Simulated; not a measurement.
**Run report: WH₂F₄, nudged elastic band**

System: WH₂F₄.
Method: RHF/def2-SVP.

It belongs to a series of runs on one base structure; here: band between the two ends. Figures and captions count atoms from 1; the log counts them from 0 in places.

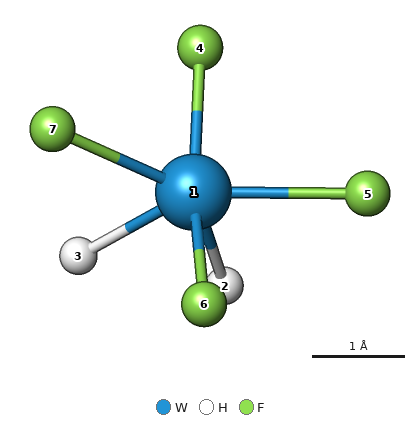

**Figure 1.** The structure as given in the input (ball-and-stick view, seen at a tilt; atoms are numbered from 1 in the order of the input). Sticks mark near contacts. Bond lengths as drawn: F–W 1.82 to 1.89 Å and H–W 1.65 Å.

## Input file
```yaml
crystal:
  periodic: [false, false, false]
  atoms:
    - { symbol: W, position_ang: [-0.005942, 0.0, -0.005942] }
    - { symbol: H, position_ang: [0.407992, 0.0, 1.594014] }
    - { symbol: H, position_ang: [1.594014, 0.0, 0.407992] }
    - { symbol: F, position_ang: [-0.212956, 1.796203, -0.212956] }
    - { symbol: F, position_ang: [-1.678733, 0.0, 0.87828] }
    - { symbol: F, position_ang: [-0.212956, -1.796203, -0.212956] }
    - { symbol: F, position_ang: [0.878281, 0.0, -1.678733] }
basis:
  gaussian: { orbitals: def2-SVP }
hamiltonian:
  xc: hf
neb:
  order_check: false
  images: 7
  f_tol: 0.05
  max_iterations: 60
  final_atoms:
    - { symbol: W, position_ang: [-0.74163289, 0.0, -0.74163326] }
    - { symbol: H, position_ang: [1.97513445, -0.03924049, 2.50040533] }
    - { symbol: H, position_ang: [2.50040498, 0.0392405, 1.97513494] }
    - { symbol: F, position_ang: [-0.48180526, 1.802357, -0.49479189] }
    - { symbol: F, position_ang: [-2.2685868, 0.00907856, 0.28097632] }
    - { symbol: F, position_ang: [-0.49479158, -1.802357, -0.48180556] }
    - { symbol: F, position_ang: [0.28097709, -0.00907856, -2.2685869] }
  initial_path:
    images:
      - { positions_ang: [[-0.005942, 0.0, -0.005942], [0.407992, 0.0, 1.594014], [1.594014, 0.0, 0.407992], [-0.212956, 1.796203, -0.212956], [-1.678733, 0.0, 0.87828], [-0.212956, -1.796203, -0.212956], [0.878281, 0.0, -1.678733]] }
      - { positions_ang: [[-0.0044565, 0.0, -0.00445654], [0.54419394, 0.0, 1.6122355], [1.61223547, 0.0, 0.54419403], [-0.159717, 1.80965225, -0.15971704], [-1.72154975, 0.0, 0.65870989], [-0.159717, -1.80965225, -0.15971704], [0.65871083, 0.0, -1.72154979]] }
      - { positions_ang: [[-0.00297099, 0.0, -0.00297108], [0.68039587, 0.0, 1.630457], [1.63045693, 0.0, 0.68039605], [-0.10647799, 1.8231015, -0.10647808], [-1.76436649, 0.0, 0.43913977], [-0.10647799, -1.8231015, -0.10647808], [0.43914066, 0.0, -1.76436658]] }
      - { positions_ang: [[-0.00148549, 0.0, -0.00148562], [0.81659781, 0.0, 1.64867849], [1.6486784, 0.0, 0.81659808], [-0.05323899, 1.83655075, -0.05323912], [-1.80718324, 0.0, 0.21956966], [-0.05323899, -1.83655075, -0.05323912], [0.21957049, 0.0, -1.80718337]] }
      - { positions_ang: [[2.0e-08, 0.0, -1.6e-07], [0.95279975, 0.0, 1.66689999], [1.66689986, 0.0, 0.95280011], [2.0e-08, 1.85, -1.6e-07], [-1.84999998, 0.0, -4.6e-07], [2.0e-08, -1.85, -1.6e-07], [3.2e-07, 0.0, -1.85000016]] }
      - { positions_ang: [[-0.18540821, 0.0, -0.18540843], [1.20838342, -0.00981012, 1.87527633], [1.87527614, 0.00981012, 1.20838382], [-0.1204513, 1.83808925, -0.12369809], [-1.95464669, 0.00226964, 0.07024374], [-0.12369788, -1.83808925, -0.12045151], [0.07024451, -0.00226964, -1.95464684]] }
      - { positions_ang: [[-0.37081643, 0.0, -0.37081671], [1.4639671, -0.01962025, 2.08365266], [2.08365242, 0.01962025, 1.46396753], [-0.24090262, 1.8261785, -0.24739602], [-2.05929339, 0.00453928, 0.14048793], [-0.24739578, -1.8261785, -0.24090286], [0.1404887, -0.00453928, -2.05929353]] }
      - { positions_ang: [[-0.55622466, 0.0, -0.55622498], [1.71955078, -0.02943037, 2.292029], [2.2920287, 0.02943037, 1.71955124], [-0.36135394, 1.81426775, -0.37109395], [-2.1639401, 0.00680892, 0.21073212], [-0.37109368, -1.81426775, -0.36135421], [0.2107329, -0.00680892, -2.16394021]] }
      - { positions_ang: [[-0.74163289, 0.0, -0.74163326], [1.97513445, -0.03924049, 2.50040533], [2.50040498, 0.0392405, 1.97513494], [-0.48180526, 1.802357, -0.49479189], [-2.2685868, 0.00907856, 0.28097632], [-0.49479158, -1.802357, -0.48180556], [0.28097709, -0.00907856, -2.2685869]] }
```

Launch command:
```bash
dft run input.yaml --threads 1 --pin off --max-ram 2048MiB --backend cpu --events-out ev --progress --plain --runs-dir out
```

## What the program printed
```
Engine: dft, aarch64-unknown-linux-gnu
Functional definition: HF
  exchange = exact_x
  correlation = 0
1026 factors; integrals over basis functions are off by at most 2.1e-4 eV
mean field evaluation 1: about -12646.5890 eV, gradient 6.4e1 eV
mean field evaluation 2: about -12646.7837 eV, gradient 6.4e1 eV
mean field evaluation 4: about -12654.6351 eV, gradient 3.1e0 eV
mean field evaluation 8: about -12654.7063 eV, gradient 3.8e-1 eV
mean field evaluation 16: about -12654.7069 eV, gradient 1.3e-5 eV
mean field -12654.70691764 eV, -465.0519015547 hartree, gradient 1.3e-5 eV, S^2 0.000000; 0 other end points of the search recorded, 0 dependent functions left out
the calculation of the forces begins
reference -12654.70691764 eV, -465.0519015547 hartree; 26, 26 occupied and 72, 72 virtual orbitals, 1026 factors
1017 factors; integrals over basis functions are off by at most 1.2e-3 eV
mean field evaluation 32: about -12646.4009 eV, gradient 5.7e1 eV
mean field -12655.63162440 eV, -465.0858839016 hartree, gradient 9.6e-6 eV, S^2 0.000000; 0 other end points of the search recorded, 0 dependent functions left out
[... from here on the field's lines of each further geometry are left out, up to the last ...]
NEB iter   1: max|band force component| = 3.797e0 eV/Å  barrier→ = 2.8847 eV  barrier← = 3.8094 eV  Δτ_max = 0.2000 Å  (921 SCF iters)
NEB iter   2: max|band force component| = 7.561e0 eV/Å  barrier→ = 2.0269 eV  barrier← = 2.9516 eV  Δτ_max = 0.1045 Å  (532 SCF iters)
NEB iter   3: max|band force component| = 3.000e0 eV/Å  barrier→ = 1.8840 eV  barrier← = 2.8087 eV  Δτ_max = 0.1038 Å  (431 SCF iters)
NEB iter   4: max|band force component| = 1.754e0 eV/Å  barrier→ = 1.7711 eV  barrier← = 2.6958 eV  Δτ_max = 0.1968 Å  (420 SCF iters)
NEB iter   5: max|band force component| = 1.315e0 eV/Å  barrier→ = 1.5043 eV  barrier← = 2.4290 eV  Δτ_max = 0.2000 Å  (435 SCF iters)
NEB iter   6: max|band force component| = 1.504e0 eV/Å  barrier→ = 1.1862 eV  barrier← = 2.1109 eV  Δτ_max = 0.0996 Å  (418 SCF iters)
NEB iter   7: max|band force component| = 1.009e0 eV/Å  barrier→ = 1.0190 eV  barrier← = 1.9438 eV  Δτ_max = 0.1009 Å  (429 SCF iters)
NEB iter   8: max|band force component| = 5.025e-1 eV/Å  barrier→ = 0.9283 eV  barrier← = 1.8530 eV  CI = image 3  Δτ_max = 0.1960 Å  (429 SCF iters)
NEB iter   9: max|band force component| = 1.266e0 eV/Å  barrier→ = 1.1001 eV  barrier← = 2.0248 eV  CI = image 3  Δτ_max = 0.0998 Å  (417 SCF iters)
NEB iter  10: max|band force component| = 1.417e0 eV/Å  barrier→ = 0.8131 eV  barrier← = 1.7378 eV  CI = image 3  Δτ_max = 0.0505 Å  (442 SCF iters)
NEB iter  11: max|band force component| = 1.430e0 eV/Å  barrier→ = 0.8599 eV  barrier← = 1.7847 eV  CI = image 3  Δτ_max = 0.1010 Å  (458 SCF iters)
NEB iter  12: max|band force component| = 1.043e0 eV/Å  barrier→ = 0.8371 eV  barrier← = 1.7619 eV  CI = image 3  Δτ_max = 0.1007 Å  (430 SCF iters)
NEB iter  13: max|band force component| = 1.160e0 eV/Å  barrier→ = 0.7012 eV  barrier← = 1.6259 eV  CI = image 3  Δτ_max = 0.1006 Å  (416 SCF iters)
NEB iter  14: max|band force component| = 1.173e0 eV/Å  barrier→ = 0.5662 eV  barrier← = 1.4909 eV  CI = image 3  Δτ_max = 0.1978 Å  (425 SCF iters)
NEB iter  15: max|band force component| = 1.078e0 eV/Å  barrier→ = 0.3142 eV  barrier← = 1.2389 eV  CI = image 3  Δτ_max = 0.1976 Å  (426 SCF iters)
NEB iter  16: max|band force component| = 1.683e0 eV/Å  barrier→ = 0.1386 eV  barrier← = 1.0633 eV  CI = image 1  Δτ_max = 0.2000 Å  (413 SCF iters)
NEB iter  17: max|band force component| = 2.301e0 eV/Å  barrier→ = 0.6408 eV  barrier← = 1.5655 eV  CI = image 3  Δτ_max = 0.1018 Å  (407 SCF iters)
NEB iter  18: max|band force component| = 2.243e0 eV/Å  barrier→ = 0.5443 eV  barrier← = 1.4690 eV  CI = image 3  Δτ_max = 0.1994 Å  (407 SCF iters)
NEB iter  19: max|band force component| = 1.282e0 eV/Å  barrier→ = 0.3479 eV  barrier← = 1.2726 eV  CI = image 3  Δτ_max = 0.1953 Å  (429 SCF iters)
NEB iter  20: max|band force component| = 9.084e-1 eV/Å  barrier→ = 0.5012 eV  barrier← = 1.4259 eV  CI = image 3  Δτ_max = 0.1237 Å  (401 SCF iters)
NEB iter  21: max|band force component| = 2.068e0 eV/Å  barrier→ = 0.6498 eV  barrier← = 1.5745 eV  CI = image 3  Δτ_max = 0.0626 Å  (391 SCF iters)
NEB iter  22: max|band force component| = 2.331e0 eV/Å  barrier→ = 0.6425 eV  barrier← = 1.5672 eV  CI = image 3  Δτ_max = 0.1256 Å  (398 SCF iters)
NEB iter  23: max|band force component| = 5.309e-1 eV/Å  barrier→ = 0.4883 eV  barrier← = 1.4130 eV  CI = image 3  Δτ_max = 0.1894 Å  (381 SCF iters)
NEB iter  24: max|band force component| = 6.606e-1 eV/Å  barrier→ = 0.4008 eV  barrier← = 1.3255 eV  CI = image 3  Δτ_max = 0.1003 Å  (407 SCF iters)
NEB iter  25: max|band force component| = 8.466e-1 eV/Å  barrier→ = 0.3094 eV  barrier← = 1.2341 eV  CI = image 3  Δτ_max = 0.0501 Å  (386 SCF iters)
NEB iter  26: max|band force component| = 6.498e-1 eV/Å  barrier→ = 0.2771 eV  barrier← = 1.2018 eV  CI = image 3  Δτ_max = 0.1018 Å  (400 SCF iters)
NEB iter  27: max|band force component| = 7.235e-1 eV/Å  barrier→ = 0.2985 eV  barrier← = 1.2232 eV  CI = image 3  Δτ_max = 0.0994 Å  (408 SCF iters)
NEB iter  28: max|band force component| = 5.276e-1 eV/Å  barrier→ = 0.3455 eV  barrier← = 1.2702 eV  CI = image 3  Δτ_max = 0.2000 Å  (388 SCF iters)
NEB iter  29: max|band force component| = 3.412e-1 eV/Å  barrier→ = 0.3788 eV  barrier← = 1.3035 eV  CI = image 3  Δτ_max = 0.0548 Å  (370 SCF iters)
NEB iter  30: max|band force component| = 1.359e-1 eV/Å  barrier→ = 0.3759 eV  barrier← = 1.3006 eV  CI = image 3  Δτ_max = 0.1115 Å  (387 SCF iters)
NEB iter  31: max|band force component| = 1.772e-1 eV/Å  barrier→ = 0.3757 eV  barrier← = 1.3004 eV  CI = image 3  Δτ_max = 0.0330 Å  (385 SCF iters)
NEB iter  32: max|band force component| = 2.750e-1 eV/Å  barrier→ = 0.3754 eV  barrier← = 1.3001 eV  CI = image 3  Δτ_max = 0.1287 Å  (389 SCF iters)
NEB iter  33: max|band force component| = 1.597e-1 eV/Å  barrier→ = 0.3754 eV  barrier← = 1.3001 eV  CI = image 3  Δτ_max = 0.0379 Å  (389 SCF iters)
NEB iter  34: max|band force component| = 1.017e-1 eV/Å  barrier→ = 0.3753 eV  barrier← = 1.3000 eV  CI = image 3  Δτ_max = 0.0419 Å  (386 SCF iters)
NEB iter  35: max|band force component| = 1.335e-1 eV/Å  barrier→ = 0.3753 eV  barrier← = 1.3000 eV  CI = image 3  Δτ_max = 0.0891 Å  (396 SCF iters)
NEB iter  36: max|band force component| = 3.080e-1 eV/Å  barrier→ = 0.3753 eV  barrier← = 1.3000 eV  CI = image 3  Δτ_max = 0.0402 Å  (385 SCF iters)
NEB iter  37: max|band force component| = 1.673e-1 eV/Å  barrier→ = 0.3753 eV  barrier← = 1.3000 eV  CI = image 3  Δτ_max = 0.0649 Å  (405 SCF iters)
NEB iter  38: max|band force component| = 1.015e-1 eV/Å  barrier→ = 0.3753 eV  barrier← = 1.3000 eV  CI = image 3  Δτ_max = 0.0896 Å  (387 SCF iters)
NEB iter  39: max|band force component| = 1.373e-1 eV/Å  barrier→ = 0.3753 eV  barrier← = 1.3000 eV  CI = image 3  Δτ_max = 0.0682 Å  (386 SCF iters)
NEB iter  40: max|band force component| = 2.213e-1 eV/Å  barrier→ = 0.3753 eV  barrier← = 1.3000 eV  CI = image 3  Δτ_max = 0.0672 Å  (397 SCF iters)
NEB iter  41: max|band force component| = 2.493e-1 eV/Å  barrier→ = 0.3753 eV  barrier← = 1.3000 eV  CI = image 3  Δτ_max = 0.0767 Å  (380 SCF iters)
NEB iter  42: max|band force component| = 1.220e-1 eV/Å  barrier→ = 0.3753 eV  barrier← = 1.3000 eV  CI = image 3  Δτ_max = 0.0933 Å  (385 SCF iters)
NEB iter  43: max|band force component| = 1.625e-1 eV/Å  barrier→ = 0.3753 eV  barrier← = 1.3000 eV  CI = image 3  Δτ_max = 0.0486 Å  (404 SCF iters)
the calculation of the forces begins
reference -12655.63516455 eV, -465.0860139996 hartree; 26, 26 occupied and 72, 72 virtual orbitals, 1021 factors
1026 factors; integrals over basis functions are off by at most 1.9e-4 eV
mean field evaluation 3456: about -12654.3301 eV, gradient 4.9e-1 eV
mean field -12654.33162290 eV, -465.0381097277 hartree, gradient 2.0e-5 eV, S^2 0.000000; 1 other end points of the search recorded, 0 dependent functions left out
the calculation of the forces begins
reference -12654.33162290 eV, -465.0381097277 hartree; 26, 26 occupied and 72, 72 virtual orbitals, 1026 factors
NEB iter  44: max|band force component| = 2.839e-2 eV/Å  barrier→ = 0.3753 eV  barrier← = 1.3000 eV  CI = image 3  Δτ_max = 0.0000 Å  (996 SCF iters)
```

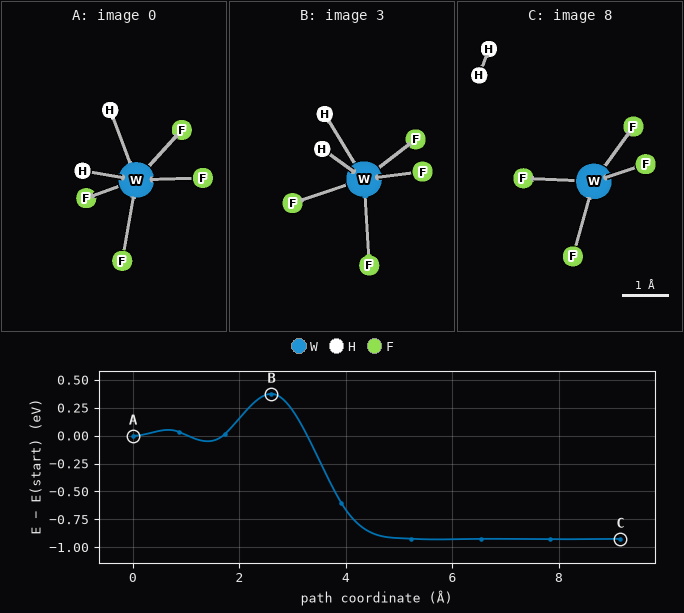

**Figure 2.** Images of the last band (counted from 0; ball-and-stick, seen at a tilt) above the energy along the path; the line is a cubic interpolation that uses the forces. The highest image is number 3, 0.375 eV above the start and 1.300 eV above the end (the climbing image); the end lies 0.925 eV below the start. The path is 9.15 Å long. The band converged in 44 iterations.

```
Total energy: -12654.33162290 eV, -465.0381097277 hartree
Atom 0 at    -0.005721    -0.035434     0.007618 Å, force    -0.000013    -0.000102    -0.000247 eV/Å
Atom 1 at     0.731030    -0.331965     1.455230 Å, force     0.000117     0.000061     0.000170 eV/Å
Atom 2 at     1.554174     0.501370     0.283807 Å, force    -0.000016    -0.000037     0.000115 eV/Å
Atom 3 at    -0.181036     1.754084     0.474472 Å, force    -0.000051     0.000084     0.000002 eV/Å
Atom 4 at    -1.875115     0.162431     0.139981 Å, force     0.000074     0.000027     0.000008 eV/Å
Atom 5 at    -0.160986    -1.871630     0.092033 Å, force    -0.000024    -0.000043    -0.000046 eV/Å
Atom 6 at     0.707352    -0.178858    -1.683444 Å, force    -0.000087     0.000011    -0.000001 eV/Å
Dipole moment:     0.307273    -0.089421     0.132094 e Å
this run last wrote the band of iteration 44 to [file]
```

## The last band as extended XYZ (Å, eV, eV/Å)
```
7
Properties=species:S:1:pos:R:3:forces:R:3 image=0 energy=-12654.70692
W    -0.0059    0.0000   -0.0059    0.0184   0.0000   0.0184
H     0.4080    0.0000    1.5940   -0.0018   0.0000   0.0004
H     1.5940    0.0000    0.4080    0.0004   0.0000  -0.0018
F    -0.2130    1.7962   -0.2130   -0.0112  -0.0038  -0.0112
F    -1.6787    0.0000    0.8783   -0.0042   0.0000   0.0095
F    -0.2130   -1.7962   -0.2130   -0.0112   0.0038  -0.0112
F     0.8783    0.0000   -1.6787    0.0095   0.0000  -0.0042
7
Properties=species:S:1:pos:R:3:forces:R:3 image=1 energy=-12654.67385
W     0.0137   -0.0024    0.0160   -0.0184   0.0259  -0.0338
H     0.4882   -0.4070    1.5422    0.0763  -0.1694  -0.0357
H     1.5354    0.3759    0.5231   -0.0143   0.2094  -0.0351
F    -0.4091    1.7103   -0.4883    0.1582   0.0656   0.2791
F    -1.5090    0.1869    1.1100   -0.1305   0.0508  -0.3129
F    -0.4387   -1.7238   -0.4082    0.1133  -0.0676   0.2054
F     1.0892   -0.1400   -1.5250   -0.1846  -0.1147  -0.0670
7
Properties=species:S:1:pos:R:3:forces:R:3 image=2 energy=-12654.68904
W     0.0003   -0.0034   -0.0072    0.0186   0.0191  -0.0001
H     0.5209   -0.4163    1.5058   -0.1381  -0.0506   0.0338
H     1.5348    0.4505    0.4197   -0.0152  -0.0246   0.0877
F    -0.1875    1.8322   -0.0320   -0.0208   0.0323  -0.2824
F    -1.7214    0.1021    0.7074    0.0798  -0.0398   0.3086
F    -0.1757   -1.8370   -0.1435   -0.0085   0.0243  -0.1500
F     0.7983   -0.1282   -1.6804    0.0842   0.0393   0.0025
7
Properties=species:S:1:pos:R:3:forces:R:3 image=3 energy=-12654.33162
W    -0.0057   -0.0354    0.0076    0.0000  -0.0001  -0.0002
H     0.7310   -0.3320    1.4552    0.0001   0.0001   0.0002
H     1.5542    0.5014    0.2838    0.0000   0.0000   0.0001
F    -0.1810    1.7541    0.4745   -0.0001   0.0001   0.0000
F    -1.8751    0.1624    0.1400    0.0001   0.0000   0.0000
F    -0.1610   -1.8716    0.0920    0.0000   0.0000   0.0000
F     0.7074   -0.1789   -1.6834   -0.0001   0.0000   0.0000
7
Properties=species:S:1:pos:R:3:forces:R:3 image=4 energy=-12655.30607
W    -0.5069   -0.0220   -0.2907   -0.3499   0.0102  -0.1966
H     1.4345   -0.1256    1.3633    0.5117   0.1372  -0.0754
H     1.8431    0.2508    0.8588    0.2100  -0.1583   0.3670
F    -0.2129    1.7244    0.2207   -0.0307  -0.0258  -0.1569
F    -2.2925    0.0712    0.1098   -0.3003  -0.0768   0.0004
F    -0.3656   -1.8296    0.0384   -0.1271   0.0259  -0.0396
F     0.8699   -0.0693   -1.5306    0.0863   0.0877   0.1013
7
Properties=species:S:1:pos:R:3:forces:R:3 image=5 energy=-12655.62980
W    -0.7500   -0.0086   -0.4654   -0.0069   0.0005  -0.0034
H     2.0735   -0.0787    1.8533    0.0163   0.0020   0.0101
H     2.4391    0.1214    1.2337    0.0153  -0.0042   0.0073
F    -0.5740    1.7765   -0.0649   -0.0088   0.0013  -0.0059
F    -2.5567    0.0198   -0.1317   -0.0064  -0.0012  -0.0046
F    -0.6518   -1.8223   -0.1841   -0.0064   0.0003  -0.0039
F     0.7896   -0.0079   -1.4712   -0.0030   0.0011   0.0004
7
Properties=species:S:1:pos:R:3:forces:R:3 image=6 energy=-12655.63137
W    -0.9906    0.0044   -0.6448    0.0014  -0.0001   0.0009
H     2.7685   -0.0496    2.3584   -0.0054   0.0001  -0.0015
H     2.9558    0.0271    1.6393   -0.0006  -0.0003  -0.0045
F    -0.8871    1.7921   -0.2326    0.0006   0.0003   0.0018
F    -2.8253    0.0155   -0.5439    0.0004   0.0001  -0.0005
F    -0.9160   -1.8098   -0.3629    0.0014  -0.0001   0.0018
F     0.6643    0.0203   -1.4438    0.0022  -0.0001   0.0020
7
Properties=species:S:1:pos:R:3:forces:R:3 image=7 energy=-12655.63516
W    -0.7851   -0.0467   -0.6269    0.0003  -0.0001   0.0000
H     2.3990   -0.2529    1.9632   -0.0003   0.0004  -0.0004
H     2.2963    0.4868    1.9389   -0.0008   0.0003   0.0004
F    -0.4183    1.6853   -0.1334    0.0007  -0.0004   0.0003
F    -2.5498    0.1128   -0.1396    0.0005   0.0002   0.0008
F    -0.8344   -1.8775   -0.4746   -0.0001  -0.0001  -0.0006
F     0.6621   -0.1077   -1.7580   -0.0003  -0.0003  -0.0005
7
Properties=species:S:1:pos:R:3:forces:R:3 image=8 energy=-12655.63162
W    -0.7416    0.0000   -0.7416   -0.0021   0.0000  -0.0021
H     1.9751   -0.0392    2.5004    0.0003  -0.0009   0.0004
H     2.5004    0.0392    1.9751    0.0004   0.0009   0.0003
F    -0.4818    1.8024   -0.4948    0.0001   0.0000   0.0001
F    -2.2686    0.0091    0.2810    0.0009   0.0002   0.0004
F    -0.4948   -1.8024   -0.4818    0.0001   0.0000   0.0001
F     0.2810   -0.0091   -2.2686    0.0004  -0.0002   0.0009
```

## Key numbers

```csv
quantity,value
outcome,converged
"highest image above the start",0.375 eV
"highest image above the end",1.300 eV
hardware,"1 thread of Arm Neoverse V2, 24 GiB of memory available, shared host"
wall time,11 min
peak memory,0.25 GiB
```

## Remarks

Whether the highest image is a saddle point, and of what order, was not checked.
